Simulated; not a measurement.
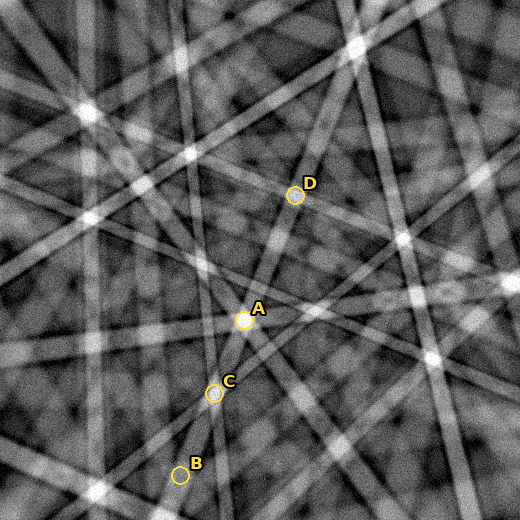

Simulated Kikuchi (electron backscatter) pattern at 15 kV: kinematic bands of width 2θ(Bragg) in gnomonic projection, seen from the camera side; the frame spans ±42° from its centre. Crystal: Cm2N3, space group R-3m (No. 166), a = 3.579 Å, c = 25.091 Å (hexagonal axes). Structure: coordinates from a relaxation at fixed volume with DFT PBE, scalar-relativistic, plane waves, PAW; the starting structure was generated, so it need not be a known form of this composition.

| atom | site | symmetry | x | y | z |
| --- | --- | --- | --- | --- | --- |
| Cm | 6c | 3m | 0.3333 | 0.6667 | 0.0581 |
| N | 3a | -3m | 0.0000 | 0.0000 | 0.0000 |
| N | 6c | 3m | 0.0000 | 0.0000 | 0.2456 |

Pole A is [001] and pole B is [-221].

Index the poles C and D.

C is [-111], 13.9° from A and 12.4° from B. D is [2-21], 26.3° from A and 52.6° from B.

Which band joins A and B, and how wide is it?

It comes from the planes common to both zones. The strongest order is 1 1 0 with d = 1.790 Å, so the band is 2θ = 3.2° wide (λ = 0.0994 Å).

Time and hardware: the PBE fixed-volume relaxation behind this (5 atoms in its input) took 1.9 min of wall time on 4 threads (processor not recorded). The program was a development build.
